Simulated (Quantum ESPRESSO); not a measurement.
# Mo (Im-3m): phonons and their coupling to the electrons, part 2 of 3

Aim: phonons of metallic Mo (Im-3m) and how strongly they couple to the electrons.

Quantum ESPRESSO 7.5; DFT PBE, scalar-relativistic, plane waves, PseudoDojo norm-conserving pseudopotentials.

So far. Step 2 (A probe with smearing): No gap opens on this mesh, so smearing is kept; the start stands at 4.5 GPa. Step 4 (Ground state): The cell stands at -0.009 GPa, close enough for phonons. The relaxed cell has a = 3.161 Å (conventional setting).

## Step 7: Phonons on a q mesh

Linear response treats each wavevector in the unit cell, with no supercell; the 4×4×4 mesh fixes the range of the force constants to be had. The change of the potential is kept for the electron-phonon matrix elements.

ph.in reads:

```
phonons
&inputph
   prefix = 'x'
   outdir = './tmp'
   fildyn = 'x.dyn'
   tr2_ph = 1.0d-18
   alpha_mix(1) = 0.4
   nmix_ph = 8
   ldisp = .true.
   nq1 = 4
   nq2 = 4
   nq3 = 4
   electron_phonon = 'interpolated'
   fildvscf = 'dvscf'
   el_ph_sigma = 0.005
   el_ph_nsigma = 10
/
```

On the command line:

```
OMP_NUM_THREADS=1 mpirun -n 4 ph.x -nk 4 -in ph.in > ph.out
```

Numbers of over 12 decimals in the logs are rounded to 6 here.

The log of the run:

```text
[banners, grids, parts of the stress and lines that vanish by symmetry left out]
[banner, memory and clock lines left out]
Program PHONON v.7.5

     ./tmp/x.save/

     IMPORTANT: XC functional enforced from input :
     Exchange-correlation= PBE
                           (   1   4   3   4   0   0   0)
     Any further DFT definition will be discarded
     Please, verify this is what you really want

     G-vector sticks info

     Reading collected, re-writing distributed wavefunctions in ./tmp/

     Dynamical matrices for ( 4, 4, 4)  uniform grid of q-points
     (   8 q-points):
       N         xq(1)         xq(2)         xq(3)
       1   0.000000000   0.000000000   0.000000000
       2   0.216506351   0.216506351   0.000000000
[...]
Number and degeneracy of irreps per q-point
       N         xq(1)         xq(2)         xq(3)   N irreps
       1   0.000000000   0.000000000   0.000000000       1
        3
       2   0.216506351   0.216506351   0.000000000       3
     No degeneracy
[...]
No degeneracy
[...]
No degeneracy
[...]
3
[...]
1   2
       7  -0.866025404  -0.216506351  -0.216506351       3
     No degeneracy
       8  -0.866025404  -0.866025404  -0.866025404       1
        3

     Saving dvscf to file. Distribute only q points, not irreducible representations.

     Calculation of q =    0.0000000   0.0000000   0.0000000

     phonons

     bravais-lattice index     =            0
     lattice parameter (alat)  =       5.1739  a.u.
     unit-cell volume          =     106.6209 (a.u.)^3
     number of atoms/cell      =            1
     number of atomic types    =            1
     kinetic-energy cut-off    =      80.0000  Ry
     charge density cut-off    =     320.0000  Ry
     convergence threshold     =      1.0E-18
     beta                      =       0.4000
     number of iterations used =            8
     Exchange-correlation= PBE
                           (   1   4   3   4   0   0   0)

     celldm(1)=    5.17394  celldm(2)=    0.00000  celldm(3)=    0.00000
     celldm(4)=    0.00000  celldm(5)=    0.00000  celldm(6)=    0.00000

     crystal axes: (cart. coord. in units of alat)
               a(1) = ( -0.5774  0.5774  0.5774 )
               a(2) = (  0.5774 -0.5774  0.5774 )
               a(3) = (  0.5774  0.5774 -0.5774 )

     reciprocal axes: (cart. coord. in units 2 pi/alat)
               b(1) = (  0.0000  0.8660  0.8660 )
               b(2) = (  0.8660  0.0000  0.8660 )
               b(3) = (  0.8660  0.8660  0.0000 )

     Atoms inside the unit cell:

     Cartesian axes

     site n.  atom      mass           positions (alat units)
        1  Mo     95.9500   tau(    1) = (    0.00000    0.00000    0.00000  )

     Computing dynamical matrix for
                    q = (   0.0000000   0.0000000   0.0000000 )

     49 Sym.Ops. (with q -> -q+G )

     G cutoff =  216.9867  (  10185 G-vectors)     FFT grid: ( 30, 30, 30)

     number of k points=   145  Marzari-Vanderbilt smearing, width (Ry)=  0.0200

     PseudoPot. # 1 for Mo read from file:
     ./pseudo/Mo.upf
     Pseudo is Norm-conserving + core correction, Zval = 14.0

     Mode symmetry, O_h (m-3m)  point group:

     Atomic displacements:
     There are    1 irreducible representations

     Representation     1      3 modes -  To be done

     Alpha used in Ewald sum =   2.8000

     Representation #   1 modes #   1   2   3

     Self-consistent Calculation
      iter #   1   av.it.:   7.5
      thresh= 1.000E-02 alpha_mix =  0.400 |ddv_scf|^2 =  5.045E-06
      iter #   2   av.it.:  10.7
      thresh= 2.246E-04 alpha_mix =  0.400 |ddv_scf|^2 =  5.203E-07
[...]
End of self-consistent calculation

     Convergence has been achieved

     Number of q in the star =    1
     List of q in the star:
[...]
Diagonalizing the dynamical matrix

     q = (    0.000000000   0.000000000   0.000000000 )

 **************************************************************************
     freq (    1) =       0.024837 [THz] =       0.828468 [cm-1]
     freq (    2) =       0.024837 [THz] =       0.828468 [cm-1]
     freq (    3) =       0.024837 [THz] =       0.828468 [cm-1]
 **************************************************************************

     Mode symmetry, O_h (m-3m)  point group:

     freq (   1-   3) =          0.8  [cm-1]   --> T_1u G_15  G_4- I
     Electron-phonon interaction  ...

     [... narrower broadenings left out ...]
     Gaussian Broadening:   0.020 Ry, ngauss=   0
     DOS =  4.347825 states/spin/Ry/Unit Cell at Ef= 21.108498 eV
     lambda(    1)=  0.0000   gamma=    0.02 GHz
     lambda(    2)=  0.0000   gamma=    0.01 GHz
     lambda(    3)=  0.0000   gamma=    0.01 GHz
     [... wider broadenings left out ...]

     Number of q in the star =    1
     List of q in the star:
[...]
Calculation of q =    0.2165064   0.2165064   0.0000000
     [... set-up and bands at k+q left out ...]

     Mode symmetry, C_2v (mm2)  point group:

     Atomic displacements:
     There are    3 irreducible representations

     Representation     1      1 modes -  To be done

[...]
Message from routine init_vloc:
     Interpolation table for Vloc re-allocated

     Alpha used in Ewald sum =   2.8000

     Representation #   1 mode #   1

     Self-consistent Calculation

[...]
[... iterations left out ...]
[...]
End of self-consistent calculation

     Convergence has been achieved

     Representation #   2 mode #   2

[...]
[... iterations left out ...]
[...]
Convergence has been achieved

[...]
Convergence has been achieved

[...]
Diagonalizing the dynamical matrix

     q = (    0.216506351   0.216506351   0.000000000 )

[...]
freq (    1) =       3.390752 [THz] =     113.103329 [cm-1]
     freq (    2) =       3.953556 [THz] =     131.876427 [cm-1]
     freq (    3) =       5.795828 [THz] =     193.328019 [cm-1]
[...]
Mode symmetry, C_2v (mm2)  point group:

     freq (   1-   1) =        113.1  [cm-1]   --> B_2  D_4  S_4
     freq (   2-   2) =        131.9  [cm-1]   --> B_1  D_3  S_3
     freq (   3-   3) =        193.3  [cm-1]   --> A_1  D_1  S_1
     Electron-phonon interaction  ...

     [... narrower broadenings left out ...]
     Gaussian Broadening:   0.020 Ry, ngauss=   0
     DOS =  4.347825 states/spin/Ry/Unit Cell at Ef= 21.108498 eV
     lambda(    1)=  0.0961   gamma=    4.59 GHz
     lambda(    2)=  0.0808   gamma=    5.24 GHz
     lambda(    3)=  0.1038   gamma=   14.48 GHz
     [... wider broadenings left out ...]

[...]
[... set-up and bands at k+q left out ...]

     Mode symmetry, D_2h (mmm)  point group:

[...]
Convergence has been achieved

[...]
Convergence has been achieved

[...]
Convergence has been achieved

[...]
q = (   -0.433012702  -0.433012702   0.000000000 )

[...]
freq (    1) =       4.345778 [THz] =     144.959564 [cm-1]
     freq (    2) =       5.824967 [THz] =     194.300000 [cm-1]
     freq (    3) =       7.799410 [THz] =     260.160321 [cm-1]
[...]
Mode symmetry, D_2h (mmm)  point group:

     freq (   1-   1) =        145.0  [cm-1]   --> B_1u
     freq (   2-   2) =        194.3  [cm-1]   --> B_2u
     freq (   3-   3) =        260.2  [cm-1]   --> B_3u
[...]
lambda(    1)=  0.7438   gamma=   58.32 GHz
     lambda(    2)=  0.0634   gamma=    8.93 GHz
     lambda(    3)=  0.1150   gamma=   29.04 GHz
[...]
Mode symmetry, C_s (m)     point group:

[...]
Convergence has been achieved

[...]
Convergence has been achieved

[...]
Convergence has been achieved

[...]
q = (    0.433012702   0.216506351   0.216506351 )

[...]
freq (    1) =       5.547176 [THz] =     185.033874 [cm-1]
     freq (    2) =       5.923668 [THz] =     197.592308 [cm-1]
     freq (    3) =       7.012169 [THz] =     233.900770 [cm-1]
[...]
Mode symmetry, C_s (m)     point group:

     freq (   1-   1) =        185.0  [cm-1]   --> A'
     freq (   2-   2) =        197.6  [cm-1]   --> A''
     freq (   3-   3) =        233.9  [cm-1]   --> A'
[...]
lambda(    1)=  0.1095   gamma=   13.99 GHz
     lambda(    2)=  0.0782   gamma=   11.40 GHz
     lambda(    3)=  0.0746   gamma=   15.23 GHz
[...]
Mode symmetry, T_d (-43m)  point group:

[...]
Representation #   1 modes #   1   2   3

[...]
Convergence has been achieved

[...]
q = (    0.433012702   0.433012702   0.433012702 )

[...]
freq (    1) =       6.176535 [THz] =     206.027033 [cm-1]
     freq (    2) =       6.176535 [THz] =     206.027033 [cm-1]
     freq (    3) =       6.176535 [THz] =     206.027033 [cm-1]
[...]
Mode symmetry, T_d (-43m)  point group:

     freq (   1-   3) =        206.0  [cm-1]   --> T_2  G_15 P_4
[...]
lambda(    1)=  0.2056   gamma=   32.56 GHz
     lambda(    2)=  0.2056   gamma=   32.57 GHz
     lambda(    3)=  0.2044   gamma=   32.38 GHz
[...]
Mode symmetry, C_4v (4mm)  point group:

[...]
Convergence has been achieved

     Representation #   2 modes #   2   3

[...]
Convergence has been achieved

[...]
q = (    0.000000000   0.000000000   0.433012702 )

[...]
freq (    1) =       4.370194 [THz] =     145.773986 [cm-1]
     freq (    2) =       4.370194 [THz] =     145.773986 [cm-1]
     freq (    3) =       7.121304 [THz] =     237.541143 [cm-1]
[...]
Mode symmetry, C_4v (4mm)  point group:

     freq (   1-   2) =        145.8  [cm-1]   --> E    G_5 D_5
     freq (   3-   3) =        237.5  [cm-1]   --> A_1  G_1 D_1
[...]
lambda(    1)=  0.2305   gamma=   18.27 GHz
     lambda(    2)=  0.2316   gamma=   18.37 GHz
     lambda(    3)=  0.1583   gamma=   33.34 GHz
[...]
Calculation of q =   -0.8660254  -0.2165064  -0.2165064
     [... set-up and bands at k+q left out ...]

     Mode symmetry, C_2v (mm2)  point group:

     Atomic displacements:
     There are    3 irreducible representations

[...]
Representation     3      1 modes -  To be done

     Alpha used in Ewald sum =   2.8000

[...]
Convergence has been achieved

     Representation #   2 mode #   2

[...]
Convergence has been achieved

     Representation #   3 mode #   3

     Self-consistent Calculation

[...]
[... iterations left out ...]
[...]
End of self-consistent calculation

     Convergence has been achieved

[...]
Diagonalizing the dynamical matrix

     q = (   -0.866025404  -0.216506351  -0.216506351 )

[...]
freq (    1) =       5.162742 [THz] =     172.210547 [cm-1]
     freq (    2) =       6.544757 [THz] =     218.309600 [cm-1]
     freq (    3) =       6.980190 [THz] =     232.834078 [cm-1]
[...]
Mode symmetry, C_2v (mm2)  point group:

     freq (   1-   1) =        172.2  [cm-1]   --> B_1  D_3  S_3
     freq (   2-   2) =        218.3  [cm-1]   --> A_1  D_1  S_1
     freq (   3-   3) =        232.8  [cm-1]   --> B_2  D_4  S_4
     Electron-phonon interaction  ...

     [... narrower broadenings left out ...]
     Gaussian Broadening:   0.020 Ry, ngauss=   0
     DOS =  4.347825 states/spin/Ry/Unit Cell at Ef= 21.108498 eV
     lambda(    1)=  0.4095   gamma=   45.31 GHz
     lambda(    2)=  0.1949   gamma=   34.66 GHz
     lambda(    3)=  0.1656   gamma=   33.49 GHz
     [... wider broadenings left out ...]

[...]
Calculation of q =   -0.8660254  -0.8660254  -0.8660254
     [... set-up and bands at k+q left out ...]

     Mode symmetry, O_h (m-3m)  point group:

     Atomic displacements:
     There are    1 irreducible representations

     Representation     1      3 modes -  To be done

     Message from routine init_vloc:
     Interpolation table for Vloc re-allocated

     Alpha used in Ewald sum =   2.8000

     Representation #   1 modes #   1   2   3

     Self-consistent Calculation

      iter #   1   av.it.:   8.5
      thresh= 1.000E-02 alpha_mix =  0.400 |ddv_scf|^2 =  3.028E-05

      [... iterations left out ...]
      iter #   9   av.it.:  11.5
      thresh= 8.838E-10 alpha_mix =  0.400 |ddv_scf|^2 =  4.323E-19

     End of self-consistent calculation

     Convergence has been achieved

     Number of q in the star =    1
     List of q in the star:
          1  -0.866025404  -0.866025404  -0.866025404

     Diagonalizing the dynamical matrix

     q = (   -0.866025404  -0.866025404  -0.866025404 )

 **************************************************************************
     freq (    1) =       5.426167 [THz] =     180.997449 [cm-1]
     freq (    2) =       5.426167 [THz] =     180.997449 [cm-1]
     freq (    3) =       5.426167 [THz] =     180.997449 [cm-1]
 **************************************************************************

     Mode symmetry, O_h (m-3m)  point group:

     freq (   1-   3) =        181.0  [cm-1]   --> T_1u G_15  G_4-
     Electron-phonon interaction  ...

     [... narrower broadenings left out ...]
     Gaussian Broadening:   0.020 Ry, ngauss=   0
     DOS =  4.347825 states/spin/Ry/Unit Cell at Ef= 21.108498 eV
     lambda(    1)=  0.7608   gamma=   93.00 GHz
     lambda(    2)=  0.7552   gamma=   92.32 GHz
     lambda(    3)=  0.7524   gamma=   91.98 GHz
     [... wider broadenings left out ...]

     Number of q in the star =    1
     List of q in the star:
          1  -0.866025404  -0.866025404  -0.866025404


[key lines of the parts left out:]
the Fermi energy is    21.1041 ev
```

The job ended after 59 min (4 MPI ranks of Arm Neoverse V1, shared host; 3.9 h of CPU time).

This step gave:

| Item | Value |
| --- | --- |
| largest acoustic frequency at the zone centre before the sum rule | 0.83 cm⁻¹ |
| lowest mode on the q mesh (acoustic ones at the zone centre apart) | 113.1 cm⁻¹ |

Frequencies (cm⁻¹) at each irreducible wavevector; negative means imaginary. Frequencies by wavevector:

| q (fractions) | star | mode 1 | mode 2 | mode 3 |
| --- | --- | --- | --- | --- |
| 0 0 0 | 1 | 0.83 | 0.83 | 0.83 |
| 0 0 0.25 | 12 | 113.1 | 131.9 | 193.3 |
| 0 0 -0.5 | 6 | 145 | 194.3 | 260.2 |
| 0 0.25 0.25 | 24 | 185 | 197.6 | 233.9 |
| 0.25 0.25 0.25 | 2 | 206 | 206 | 206 |
| 0.25 0.25 -0.25 | 6 | 145.8 | 145.8 | 237.5 |
| 0.25 -0.5 -0.5 | 12 | 172.2 | 218.3 | 232.8 |
| -0.5 -0.5 -0.5 | 1 | 181 | 181 | 181 |

Couplings of single modes at a Gaussian broadening of 0.02 Ry, as ph.x prints them; it sets λ to zero for modes under 20 cm⁻¹. Mode couplings:

```
  q (fractions)  mode  frequency (cm⁻¹)       λ  linewidth γ (GHz)
       0 0 0.25     1             113.1  0.0961               4.59
       0 0 0.25     2             131.9  0.0808               5.24
       0 0 0.25     3             193.3  0.1038              14.48
       0 0 -0.5     1               145  0.7438              58.32
       0 0 -0.5     2             194.3  0.0634               8.93
       0 0 -0.5     3             260.2   0.115              29.04
    0 0.25 0.25     1               185  0.1095              13.99
    0 0.25 0.25     2             197.6  0.0782               11.4
    0 0.25 0.25     3             233.9  0.0746              15.23
 0.25 0.25 0.25     1               206  0.2056              32.56
 0.25 0.25 0.25     2               206  0.2056              32.57
 0.25 0.25 0.25     3               206  0.2044              32.38
0.25 0.25 -0.25     1             145.8  0.2305              18.27
0.25 0.25 -0.25     2             145.8  0.2316              18.37
0.25 0.25 -0.25     3             237.5  0.1583              33.34
 0.25 -0.5 -0.5     1             172.2  0.4095              45.31
 0.25 -0.5 -0.5     2             218.3  0.1949              34.66
 0.25 -0.5 -0.5     3             232.8  0.1656              33.49
 -0.5 -0.5 -0.5     1               181  0.7608                 93
 -0.5 -0.5 -0.5     2               181  0.7552              92.32
 -0.5 -0.5 -0.5     3               181  0.7524              91.98
```

The acoustic modes at Γ come out as far as 0.8 cm⁻¹ from zero, where they should vanish, a small numerical error.

## Step 8: Force constants in real space

The dynamical matrices of the mesh are Fourier-transformed to force constants in real space.

q2r.in reads:

```
&input
   fildyn = 'x.dyn'
   zasr = 'crystal'
   flfrc = 'x.fc'
   la2F = .true.
/
```

On the command line:

```
q2r.x < q2r.in > q2r.out
```

The log of the run:

```text
[banners, grids, parts of the stress and lines that vanish by symmetry left out]
[banner, memory and clock lines left out]
Program Q2R v.7.5

  reading grid info from file x.dyn0

  reading force constants from file x.dyn1
  Dielectric Tensor not found
  nqs=            1
 q=   0.00000000  0.00000000  0.00000000
  reading force constants from file x.dyn2
  nqs=           12
 q=   0.21650635  0.21650635 -0.00000000
[...]
reading force constants from file x.dyn7
  nqs=           12
[...]
q=  -0.21650635  0.21650635  0.86602540
  reading force constants from file x.dyn8
  nqs=            1
 q=  -0.86602540 -0.86602540 -0.86602540

      q-space grid ok, #points =   64

      fft-check success (sum of imaginary terms < 10^-12)

   Preparing gamma for a2F

 Broadening =      0.005
      q-space grid ok, #points =   64

      fft-check success (sum of imaginary terms < 10^-12)

 Broadening =      0.010
[...]
Broadening =      0.045
      q-space grid ok, #points =   64

      fft-check success (sum of imaginary terms < 10^-12)

 Broadening =      0.050
      q-space grid ok, #points =   64

      fft-check success (sum of imaginary terms < 10^-12)
```

It took 0.47 s on 1 thread.

## Step 9: Dispersion

From the force constants any wavevector is cheap; points of the mesh come back as solved, but for the sum rule and, in polar crystals, the LO-TO term at Γ; the rest is interpolation.

matdyn.in reads:

```
&input
   asr = 'crystal'
   flfrc = 'x.fc'
   flfrq = 'x.freq'
   flvec = 'x.modes'
   q_in_band_form = .true.
   q_in_cryst_coord = .true.
/
8
  0.0000000   0.0000000   0.0000000  12  ! GAMMA
  0.5000000  -0.5000000   0.5000000  12  ! H
  0.0000000   0.0000000   0.5000000  12  ! N
  0.0000000   0.0000000   0.0000000  12  ! GAMMA
  0.2500000   0.2500000   0.2500000  12  ! P
  0.5000000  -0.5000000   0.5000000   1  ! H
  0.2500000   0.2500000   0.2500000  12  ! P
  0.0000000   0.0000000   0.5000000   1  ! N
```

On the command line:

```
matdyn.x -in matdyn.in > matdyn.out
```

The log of the run:

```text
[banner, memory and clock lines left out]
Program MATDYN v.7.5

 mass for atomic type   1 not given; uses mass from file x.fc
 Norm of the difference between old and new effective charges:    0.000000

 Norm of the difference between old and new force-constants:   1.0782e-06

     Message from routine matdyn:
     Z* not found in file x.fc, TO-LO splitting at q=0 will be absent!
     Message from routine matdyn:
     Z* not found in file x.fc, TO-LO splitting at q=0 will be absent!

Note: The following floating-point exceptions are signalling: IEEE_UNDERFLOW_FLAG
```

Elapsed: 0.46 s, on 1 thread.

Read from the output:

```
lowest frequency on the path      : 0 cm⁻¹
mean frequency                    : 188.7 cm⁻¹
Debye temperature (second moment) : 359 K
logarithmic mean frequency        : 183.1 cm⁻¹
```

Matdyn.x, sum rule crystal. Phonon branches along the path, in cm⁻¹:

```csv
point,branch 1,branch 2,branch 3
Γ,0,0,0
H,181,181,181
N,145,194,260
Γ,0,0,0
P,206,206,206
H,181,181,181
jump to P,206,206,206
N,145,194,260
```

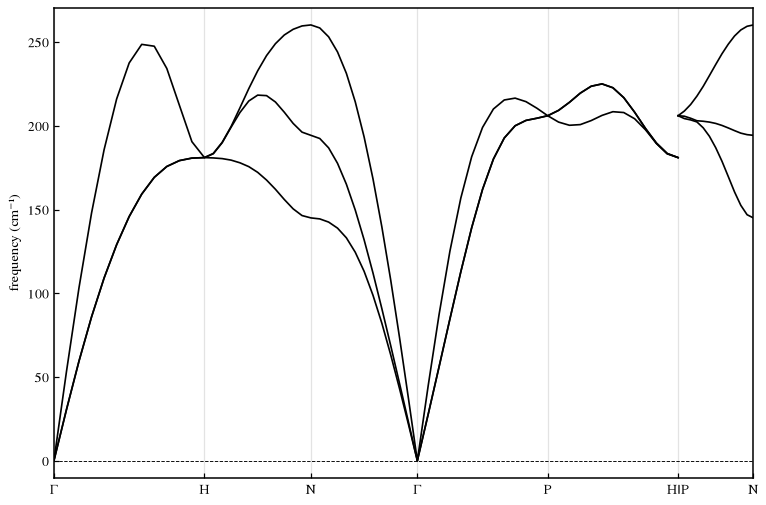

Phonon branches along the path.

Lowest modes at the softest wavevector of the mesh; phase exp(i q.(R + tau)). Modes at q = (0.000, 0.250, 0.000):

| mode | frequency (cm⁻¹) |
| --- | --- |
| 1 | 113.1 |
| 2 | 131.9 |
| 3 | 193.3 |

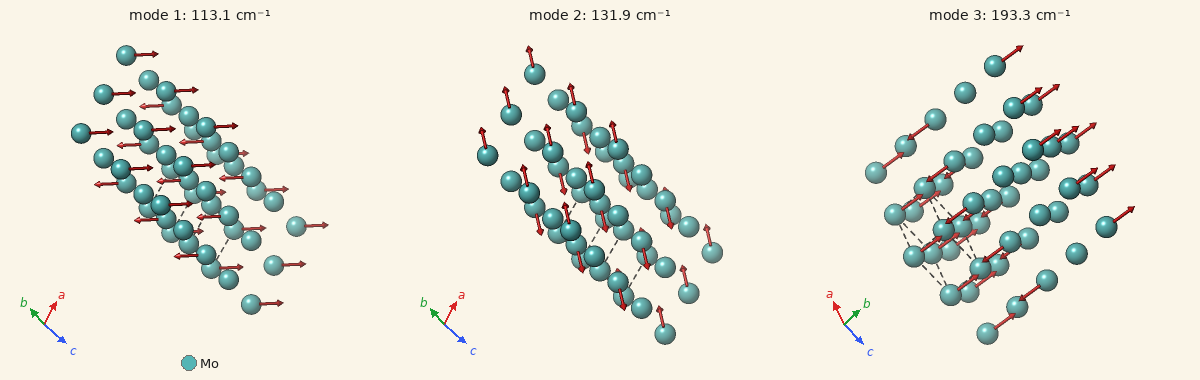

Displacement patterns of modes 1, 2 and 3 at q = (0.000, 0.250, 0.000); arrows are exaggerated. 2×4×2 cells are drawn. The axes are those of the cell as run, not the conventional ones. Some periodic images of atoms are drawn too.

Force constants by pair (phonopy on the run's constants); pairs near half the supercell's span include their periodic images. Pair force constants, by row:

```csv
atom,neighbour,distance (Å),third of the trace (eV/Å²),along the pair's line (eV/Å²)
Mo1,itself,0,13.17,–
Mo1,Mo,2.738,-0.8859,-1.952
Mo1,Mo,3.161,-0.8068,-2.722
Mo1,Mo,4.471,-0.1797,-0.3107
Mo1,Mo,5.243,0.0545,0.1301
Mo1,Mo,5.476,0.0161,-0.3653
Mo1,Mo,6.323,-0.2114,-0.4571
Mo1,Mo,7.069,0.0296,0.0399
```

Harmonic mean-square displacement, third of the trace. Mean-square displacements:

```csv
T (K),Mo1 U_eq (Å²)
0,0.001
100,0.00129
300,0.00288
600,0.00554
```

Mode patterns, pair constants, displacements and means over the zone were worked out by phonopy from the force constants of q2r.x.

All branches are real along the path.

(Continued in part 3 of 3.)

[Host names and launcher messages were left out of these logs when they were recorded.]

[Logs are printed without paths, hosts, clocks, repeated set-up lines and the standing remarks that a program may print on its own settings, such as how far it seeks lower states.]

[Hosts, paths, dates, database ids (printed as entryN), source tags and the programs' standing remarks are cut or masked in the printed files.]
